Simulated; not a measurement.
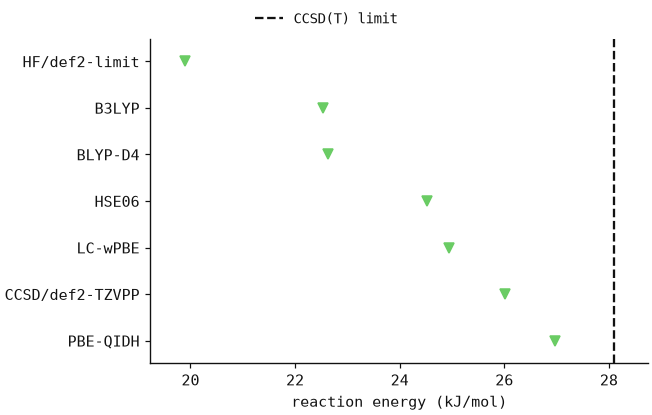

Electronic reaction energy of CH₈Ge₂ ([CH3][GeH2][GeH3]) + SiH₂SeF₂ (F[SiH](F)[SeH]) → CH₆GeSe ([CH3][GeH2][SeH]) + GeSiH₄F₂ (F[SiH](F)[GeH3]) (SMILES in brackets) at several levels (functionals in def2-TZVPP unless a basis is named), isolated molecules at PBE0-D4 triple-zeta geometries, minima by their frequencies, no zero-point or thermal terms. The line is frozen-core CCSD(T) at the basis limit (MP2 extrapolated from triple and quadruple zeta, plus CCSD(T) less MP2 in a smaller set). PBE-QIDH holds a correlation term that converges slowly with the basis, so part of the distance to the limit is basis error. No dispersion term is added to B3LYP, HSE06, LC-wPBE and PBE-QIDH. The distance of CCSD/def2-TZVPP to the limit includes basis error.

**Which level comes closest to the line (CCSD(T) limit), and which misses most?**

Closest PBE-QIDH (27.0 kJ/mol), against 28.1 kJ/mol; farthest HF/def2-limit (19.9 kJ/mol).

**What range do the values span, the line included?**

From 19.9 kJ/mol (HF/def2-limit) to 28.1 kJ/mol (CCSD(T) limit).

Caveats: no scalar relativity up to krypton; outer-core shells are correlated without core-valence functions, which makes the correlated values less sure.
